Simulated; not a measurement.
Molecular dynamics, with input and output: CH₈GaN (part 1 of 3)

The run: molecular dynamics of CH₈GaN. Method and program: RKS PBE0/def2-SVP.

It belongs to a series of runs on one base structure; here: dynamics from the highest image of the converged band. Figures and captions count atoms from 1; the log counts them from 0 in places.

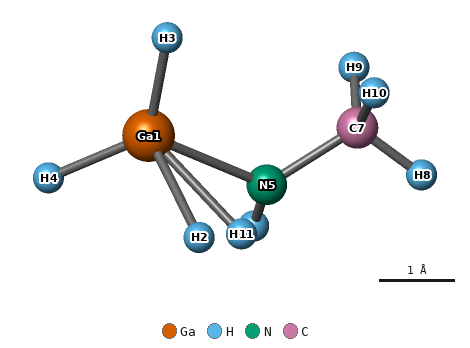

*The starting structure (ball-and-stick view, seen at a tilt; atoms are numbered from 1 in the order of the input). Sticks mark near contacts.*

**The input**
```yaml
crystal:
  periodic: [false, false, false]
  atoms:
    - { symbol: Ga, position_ang: [0.150707, -0.259243, 0.074599] }
    - { symbol: H, position_ang: [-0.941081, 0.104616, 1.574227] }
    - { symbol: H, position_ang: [1.49491, 0.482536, 0.367169] }
    - { symbol: H, position_ang: [-0.805701, -0.098195, -1.151313] }
    - { symbol: "N", position_ang: [-0.016531, -1.985427, 1.005883] }
    - { symbol: H, position_ang: [-0.612227, -2.677736, 0.55649] }
    - { symbol: C, position_ang: [1.081703, -2.590417, 1.727446] }
    - { symbol: H, position_ang: [0.731558, -3.353956, 2.443681] }
    - { symbol: H, position_ang: [1.835406, -3.069332, 1.072922] }
    - { symbol: H, position_ang: [1.612096, -1.82114, 2.312214] }
    - { symbol: H, position_ang: [-0.733239, -0.834306, 1.599183] }
basis:
  gaussian: { orbitals: def2-SVP }
hamiltonian:
  xc: pbe0
md:
  timestep: 0.5
  n_steps: 200
  ensemble: nve
  temperature: 100.0
  initial_velocities: maxwell_boltzmann
  seed: 2309
```

Machine: 2 threads of Arm Neoverse V2, 24 GiB of memory available, shared host.

Launched with:
```bash
dft run input.yaml --threads 2 --pin off --max-ram 3072MiB --backend cpu --events-out ev --progress --plain --runs-dir out
```

**The program's output**
```
Engine: dft, aarch64-unknown-linux-gnu
Functional definition: PBE0
  parameter a = 0.25
  parameter kappa = 0.804
  parameter beta = 0.06672455060314922
  exchange = (1 - a)*pbe_x(kappa = kappa, mu = beta*pi^2/3) + a*exact_x
  correlation = pbe_c(beta = beta)
1107 factors; integrals over basis functions are off by at most 2.8e-4 eV
mean field evaluation 1: about -55009.2684 eV, gradient 5.2e1 eV
mean field evaluation 2: about -54998.7911 eV, gradient 8.4e1 eV
mean field evaluation 4: about -55014.9491 eV, gradient 4.0e0 eV
mean field evaluation 8: about -55014.9940 eV, gradient 1.8e-1 eV
mean field evaluation 16: about -55014.9941 eV, gradient 2.6e-5 eV
mean field -55014.99406219 eV, -2021.7637412831 hartree, gradient 2.6e-5 eV, S^2 0.000000; 0 other end points of the search recorded, 0 dependent functions left out
the calculation of the forces begins
reference -55014.99409285 eV, -2021.7637424101 hartree; 26, 26 occupied and 74, 74 virtual orbitals, 1107 factors
md step     0: t =     0.00 fs  T =   100.0 K  F+E_penalty+E_count = -55014.99406219 eV  E_kin = 0.116334 eV  conserved = -55014.87772819 eV  (25 SCF iters)
these checks for a lower state are left out or cut short: starts, cluster_reference, orbital_swaps, neighbouring_geometries, increment
1107 factors; integrals over basis functions are off by at most 2.9e-4 eV
mean field -55014.99109409 eV, -2021.7636322076 hartree, gradient 5.5e-5 eV, S^2 0.000000; 0 other end points of the search recorded, 0 dependent functions left out
the calculation of the forces begins
reference -55014.99112477 eV, -2021.7636333348 hartree; 26, 26 occupied and 74, 74 virtual orbitals, 1107 factors
md step     1: t =     0.50 fs  T =    97.5 K  F+E_penalty+E_count = -55014.99109409 eV  E_kin = 0.113423 eV  conserved = -55014.87767148 eV  (27 SCF iters)
[... from here on the SCF iterations and repeated set-up lines of each step are left out, up to the last step ...]
md step     2: t =     1.00 fs  T =    90.7 K  F+E_penalty+E_count = -55014.98304131 eV  E_kin = 0.105492 eV  conserved = -55014.87754924 eV  (24 SCF iters)
md step     3: t =     1.50 fs  T =    81.1 K  F+E_penalty+E_count = -55014.97176633 eV  E_kin = 0.094368 eV  conserved = -55014.87739826 eV  (24 SCF iters)
md step     4: t =     2.00 fs  T =    70.8 K  F+E_penalty+E_count = -55014.95958683 eV  E_kin = 0.082322 eV  conserved = -55014.87726491 eV  (24 SCF iters)
md step     5: t =     2.50 fs  T =    61.4 K  F+E_penalty+E_count = -55014.94856158 eV  E_kin = 0.071377 eV  conserved = -55014.87718433 eV  (24 SCF iters)
md step     6: t =     3.00 fs  T =    54.0 K  F+E_penalty+E_count = -55014.93994569 eV  E_kin = 0.062780 eV  conserved = -55014.87716526 eV  (25 SCF iters)
md step     7: t =     3.50 fs  T =    48.9 K  F+E_penalty+E_count = -55014.93404700 eV  E_kin = 0.056858 eV  conserved = -55014.87718928 eV  (25 SCF iters)
md step     8: t =     4.00 fs  T =    45.8 K  F+E_penalty+E_count = -55014.93050048 eV  E_kin = 0.053276 eV  conserved = -55014.87722405 eV  (24 SCF iters)
md step     9: t =     4.50 fs  T =    44.3 K  F+E_penalty+E_count = -55014.92876109 eV  E_kin = 0.051519 eV  conserved = -55014.87724162 eV  (24 SCF iters)
md step    10: t =     5.00 fs  T =    44.1 K  F+E_penalty+E_count = -55014.92854334 eV  E_kin = 0.051314 eV  conserved = -55014.87722910 eV  (24 SCF iters)
md step    11: t =     5.50 fs  T =    45.4 K  F+E_penalty+E_count = -55014.93003131 eV  E_kin = 0.052842 eV  conserved = -55014.87718947 eV  (25 SCF iters)
md step    12: t =     6.00 fs  T =    48.7 K  F+E_penalty+E_count = -55014.93383442 eV  E_kin = 0.056697 eV  conserved = -55014.87713788 eV  (25 SCF iters)
md step    13: t =     6.50 fs  T =    54.7 K  F+E_penalty+E_count = -55014.94076216 eV  E_kin = 0.063670 eV  conserved = -55014.87709217 eV  (25 SCF iters)
md step    14: t =     7.00 fs  T =    64.0 K  F+E_penalty+E_count = -55014.95153818 eV  E_kin = 0.074470 eV  conserved = -55014.87706807 eV  (25 SCF iters)
md step    15: t =     7.50 fs  T =    76.9 K  F+E_penalty+E_count = -55014.96655247 eV  E_kin = 0.089479 eV  conserved = -55014.87707301 eV  (23 SCF iters)
md step    16: t =     8.00 fs  T =    93.4 K  F+E_penalty+E_count = -55014.98574486 eV  E_kin = 0.108642 eV  conserved = -55014.87710270 eV  (25 SCF iters)
md step    17: t =     8.50 fs  T =   113.1 K  F+E_penalty+E_count = -55015.00868478 eV  E_kin = 0.131546 eV  conserved = -55014.87713838 eV  (26 SCF iters)
md step    18: t =     9.00 fs  T =   135.6 K  F+E_penalty+E_count = -55015.03487407 eV  E_kin = 0.157723 eV  conserved = -55014.87715106 eV  (27 SCF iters)
md step    19: t =     9.50 fs  T =   160.8 K  F+E_penalty+E_count = -55015.06420828 eV  E_kin = 0.187096 eV  conserved = -55014.87711265 eV  (26 SCF iters)
md step    20: t =    10.00 fs  T =   189.5 K  F+E_penalty+E_count = -55015.09742537 eV  E_kin = 0.220414 eV  conserved = -55014.87701148 eV  (27 SCF iters)
md step    21: t =    10.50 fs  T =   223.0 K  F+E_penalty+E_count = -55015.13629603 eV  E_kin = 0.259427 eV  conserved = -55014.87686934 eV  (26 SCF iters)
md step    22: t =    11.00 fs  T =   263.5 K  F+E_penalty+E_count = -55015.18331437 eV  E_kin = 0.306562 eV  conserved = -55014.87675229 eV  (26 SCF iters)
md step    23: t =    11.50 fs  T =   312.9 K  F+E_penalty+E_count = -55015.24075208 eV  E_kin = 0.363982 eV  conserved = -55014.87676984 eV  (26 SCF iters)
md step    24: t =    12.00 fs  T =   371.4 K  F+E_penalty+E_count = -55015.30909932 eV  E_kin = 0.432032 eV  conserved = -55014.87706729 eV  (26 SCF iters)
md step    25: t =    12.50 fs  T =   436.1 K  F+E_penalty+E_count = -55015.38507548 eV  E_kin = 0.507283 eV  conserved = -55014.87779270 eV  (26 SCF iters)
md step    26: t =    13.00 fs  T =   499.3 K  F+E_penalty+E_count = -55015.45979104 eV  E_kin = 0.580804 eV  conserved = -55014.87898738 eV  (25 SCF iters)
md step    27: t =    13.50 fs  T =   548.8 K  F+E_penalty+E_count = -55015.51874074 eV  E_kin = 0.638396 eV  conserved = -55014.88034444 eV  (25 SCF iters)
md step    28: t =    14.00 fs  T =   572.5 K  F+E_penalty+E_count = -55015.54700416 eV  E_kin = 0.666049 eV  conserved = -55014.88095504 eV  (25 SCF iters)
md step    29: t =    14.50 fs  T =   569.7 K  F+E_penalty+E_count = -55015.54244807 eV  E_kin = 0.662798 eV  conserved = -55014.87965046 eV  (25 SCF iters)
md step    30: t =    15.00 fs  T =   562.2 K  F+E_penalty+E_count = -55015.53058181 eV  E_kin = 0.654020 eV  conserved = -55014.87656228 eV  (25 SCF iters)
md step    31: t =    15.50 fs  T =   588.7 K  F+E_penalty+E_count = -55015.55926063 eV  E_kin = 0.684869 eV  conserved = -55014.87439185 eV  (25 SCF iters)
md step    32: t =    16.00 fs  T =   673.7 K  F+E_penalty+E_count = -55015.65959236 eV  E_kin = 0.783685 eV  conserved = -55014.87590735 eV  (25 SCF iters)
md step    33: t =    16.50 fs  T =   798.7 K  F+E_penalty+E_count = -55015.80909195 eV  E_kin = 0.929116 eV  conserved = -55014.87997615 eV  (25 SCF iters)
md step    34: t =    17.00 fs  T =   915.1 K  F+E_penalty+E_count = -55015.94758508 eV  E_kin = 1.064521 eV  conserved = -55014.88306398 eV  (25 SCF iters)
md step    35: t =    17.50 fs  T =   982.5 K  F+E_penalty+E_count = -55016.02651075 eV  E_kin = 1.143011 eV  conserved = -55014.88349978 eV  (25 SCF iters)
md step    36: t =    18.00 fs  T =   991.2 K  F+E_penalty+E_count = -55016.03515430 eV  E_kin = 1.153136 eV  conserved = -55014.88201868 eV  (25 SCF iters)
md step    37: t =    18.50 fs  T =   956.4 K  F+E_penalty+E_count = -55015.99259618 eV  E_kin = 1.112654 eV  conserved = -55014.87994266 eV  (26 SCF iters)
md step    38: t =    19.00 fs  T =   903.2 K  F+E_penalty+E_count = -55015.92887364 eV  E_kin = 1.050768 eV  conserved = -55014.87810546 eV  (25 SCF iters)
md step    39: t =    19.50 fs  T =   855.3 K  F+E_penalty+E_count = -55015.87182935 eV  E_kin = 0.995013 eV  conserved = -55014.87681663 eV  (24 SCF iters)
md step    40: t =    20.00 fs  T =   829.9 K  F+E_penalty+E_count = -55015.84159368 eV  E_kin = 0.965487 eV  conserved = -55014.87610623 eV  (25 SCF iters)
md step    41: t =    20.50 fs  T =   836.9 K  F+E_penalty+E_count = -55015.84949061 eV  E_kin = 0.973569 eV  conserved = -55014.87592198 eV  (25 SCF iters)
md step    42: t =    21.00 fs  T =   878.8 K  F+E_penalty+E_count = -55015.89853109 eV  E_kin = 1.022317 eV  conserved = -55014.87621393 eV  (26 SCF iters)
md step    43: t =    21.50 fs  T =   951.7 K  F+E_penalty+E_count = -55015.98407674 eV  E_kin = 1.107110 eV  conserved = -55014.87696712 eV  (25 SCF iters)
md step    44: t =    22.00 fs  T =  1045.2 K  F+E_penalty+E_count = -55016.09413399 eV  E_kin = 1.215931 eV  conserved = -55014.87820326 eV  (25 SCF iters)
md step    45: t =    22.50 fs  T =  1142.7 K  F+E_penalty+E_count = -55016.20930664 eV  E_kin = 1.329380 eV  conserved = -55014.87992660 eV  (25 SCF iters)
md step    46: t =    23.00 fs  T =  1221.8 K  F+E_penalty+E_count = -55016.30335117 eV  E_kin = 1.421400 eV  conserved = -55014.88195082 eV  (25 SCF iters)
md step    47: t =    23.50 fs  T =  1257.9 K  F+E_penalty+E_count = -55016.34701073 eV  E_kin = 1.463419 eV  conserved = -55014.88359195 eV  (24 SCF iters)
md step    48: t =    24.00 fs  T =  1234.2 K  F+E_penalty+E_count = -55016.31934437 eV  E_kin = 1.435836 eV  conserved = -55014.88350841 eV  (25 SCF iters)
md step    49: t =    24.50 fs  T =  1157.8 K  F+E_penalty+E_count = -55016.22748382 eV  E_kin = 1.346955 eV  conserved = -55014.88052910 eV  (25 SCF iters)
md step    50: t =    25.00 fs  T =  1070.2 K  F+E_penalty+E_count = -55016.12085480 eV  E_kin = 1.245002 eV  conserved = -55014.87585325 eV  (25 SCF iters)
md step    51: t =    25.50 fs  T =  1028.5 K  F+E_penalty+E_count = -55016.07005513 eV  E_kin = 1.196486 eV  conserved = -55014.87356951 eV  (25 SCF iters)
md step    52: t =    26.00 fs  T =  1059.4 K  F+E_penalty+E_count = -55016.10847945 eV  E_kin = 1.232414 eV  conserved = -55014.87606543 eV  (25 SCF iters)
md step    53: t =    26.50 fs  T =  1134.0 K  F+E_penalty+E_count = -55016.19981078 eV  E_kin = 1.319265 eV  conserved = -55014.88054611 eV  (24 SCF iters)
md step    54: t =    27.00 fs  T =  1197.2 K  F+E_penalty+E_count = -55016.27586466 eV  E_kin = 1.392757 eV  conserved = -55014.88310806 eV  (24 SCF iters)
md step    55: t =    27.50 fs  T =  1212.1 K  F+E_penalty+E_count = -55016.29292324 eV  E_kin = 1.410044 eV  conserved = -55014.88287961 eV  (24 SCF iters)
md step    56: t =    28.00 fs  T =  1175.4 K  F+E_penalty+E_count = -55016.24845910 eV  E_kin = 1.367341 eV  conserved = -55014.88111807 eV  (24 SCF iters)
md step    57: t =    28.50 fs  T =  1105.7 K  F+E_penalty+E_count = -55016.16538039 eV  E_kin = 1.286262 eV  conserved = -55014.87911849 eV  (24 SCF iters)
md step    58: t =    29.00 fs  T =  1027.4 K  F+E_penalty+E_count = -55016.07270597 eV  E_kin = 1.195181 eV  conserved = -55014.87752514 eV  (24 SCF iters)
md step    59: t =    29.50 fs  T =   961.2 K  F+E_penalty+E_count = -55015.99473980 eV  E_kin = 1.118228 eV  conserved = -55014.87651174 eV  (24 SCF iters)
md step    60: t =    30.00 fs  T =   920.9 K  F+E_penalty+E_count = -55015.94743247 eV  E_kin = 1.071376 eV  conserved = -55014.87605694 eV  (24 SCF iters)
md step    61: t =    30.50 fs  T =   912.9 K  F+E_penalty+E_count = -55015.93810015 eV  E_kin = 1.061996 eV  conserved = -55014.87610384 eV  (24 SCF iters)
md step    62: t =    31.00 fs  T =   936.5 K  F+E_penalty+E_count = -55015.96603719 eV  E_kin = 1.089413 eV  conserved = -55014.87662468 eV  (24 SCF iters)
md step    63: t =    31.50 fs  T =   984.5 K  F+E_penalty+E_count = -55016.02292118 eV  E_kin = 1.145283 eV  conserved = -55014.87763847 eV  (24 SCF iters)
md step    64: t =    32.00 fs  T =  1043.2 K  F+E_penalty+E_count = -55016.09274832 eV  E_kin = 1.213580 eV  conserved = -55014.87916810 eV  (25 SCF iters)
md step    65: t =    32.50 fs  T =  1092.5 K  F+E_penalty+E_count = -55016.15201943 eV  E_kin = 1.270924 eV  conserved = -55014.88109542 eV  (24 SCF iters)
md step    66: t =    33.00 fs  T =  1108.5 K  F+E_penalty+E_count = -55016.17246121 eV  E_kin = 1.289582 eV  conserved = -55014.88287951 eV  (24 SCF iters)
md step    67: t =    33.50 fs  T =  1071.8 K  F+E_penalty+E_count = -55016.13017721 eV  E_kin = 1.246823 eV  conserved = -55014.88335379 eV  (24 SCF iters)
md step    68: t =    34.00 fs  T =   981.5 K  F+E_penalty+E_count = -55016.02311445 eV  E_kin = 1.141828 eV  conserved = -55014.88128685 eV  (24 SCF iters)
md step    69: t =    34.50 fs  T =   868.0 K  F+E_penalty+E_count = -55015.88698351 eV  E_kin = 1.009765 eV  conserved = -55014.87721883 eV  (24 SCF iters)
md step    70: t =    35.00 fs  T =   781.7 K  F+E_penalty+E_count = -55015.78391138 eV  E_kin = 0.909419 eV  conserved = -55014.87449232 eV  (24 SCF iters)
md step    71: t =    35.50 fs  T =   754.8 K  F+E_penalty+E_count = -55015.75398084 eV  E_kin = 0.878096 eV  conserved = -55014.87588437 eV  (24 SCF iters)
md step    72: t =    36.00 fs  T =   771.6 K  F+E_penalty+E_count = -55015.77731250 eV  E_kin = 0.897647 eV  conserved = -55014.87966546 eV  (24 SCF iters)
md step    73: t =    36.50 fs  T =   786.7 K  F+E_penalty+E_count = -55015.79735146 eV  E_kin = 0.915208 eV  conserved = -55014.88214350 eV  (24 SCF iters)
md step    74: t =    37.00 fs  T =   766.0 K  F+E_penalty+E_count = -55015.77312800 eV  E_kin = 0.891125 eV  conserved = -55014.88200348 eV  (24 SCF iters)
md step    75: t =    37.50 fs  T =   705.9 K  F+E_penalty+E_count = -55015.70145427 eV  E_kin = 0.821186 eV  conserved = -55014.88026793 eV  (24 SCF iters)
md step    76: t =    38.00 fs  T =   624.5 K  F+E_penalty+E_count = -55015.60481097 eV  E_kin = 0.726507 eV  conserved = -55014.87830439 eV  (24 SCF iters)
md step    77: t =    38.50 fs  T =   545.5 K  F+E_penalty+E_count = -55015.51145638 eV  E_kin = 0.634590 eV  conserved = -55014.87686634 eV  (24 SCF iters)
md step    78: t =    39.00 fs  T =   487.4 K  F+E_penalty+E_count = -55015.44318805 eV  E_kin = 0.567056 eV  conserved = -55014.87613239 eV  (24 SCF iters)
md step    79: t =    39.50 fs  T =   460.4 K  F+E_penalty+E_count = -55015.41164015 eV  E_kin = 0.535649 eV  conserved = -55014.87599089 eV  (24 SCF iters)
md step    80: t =    40.00 fs  T =   466.8 K  F+E_penalty+E_count = -55015.41929605 eV  E_kin = 0.543024 eV  conserved = -55014.87627249 eV  (24 SCF iters)
md step    81: t =    40.50 fs  T =   502.8 K  F+E_penalty+E_count = -55015.46175119 eV  E_kin = 0.584873 eV  conserved = -55014.87687819 eV  (24 SCF iters)
md step    82: t =    41.00 fs  T =   559.9 K  F+E_penalty+E_count = -55015.52920011 eV  E_kin = 0.651381 eV  conserved = -55014.87781872 eV  (24 SCF iters)
md step    83: t =    41.50 fs  T =   625.2 K  F+E_penalty+E_count = -55015.60653427 eV  E_kin = 0.727374 eV  conserved = -55014.87916028 eV  (24 SCF iters)
md step    84: t =    42.00 fs  T =   680.9 K  F+E_penalty+E_count = -55015.67292796 eV  E_kin = 0.792074 eV  conserved = -55014.88085441 eV  (24 SCF iters)
md step    85: t =    42.50 fs  T =   705.8 K  F+E_penalty+E_count = -55015.70356203 eV  E_kin = 0.821130 eV  conserved = -55014.88243193 eV  (25 SCF iters)
md step    86: t =    43.00 fs  T =   683.4 K  F+E_penalty+E_count = -55015.67776156 eV  E_kin = 0.794988 eV  conserved = -55014.88277375 eV  (24 SCF iters)
md step    87: t =    43.50 fs  T =   614.8 K  F+E_penalty+E_count = -55015.59586545 eV  E_kin = 0.715240 eV  conserved = -55014.88062577 eV  (24 SCF iters)
md step    88: t =    44.00 fs  T =   532.0 K  F+E_penalty+E_count = -55015.49535394 eV  E_kin = 0.618867 eV  conserved = -55014.87648676 eV  (26 SCF iters)
```

Run time: the PBE0/def2-SVP dynamics run behind this (11 atoms in its input) took 7 min (wall time) on 2 threads of Arm Neoverse V2. The machine was shared, and the program was a development build.
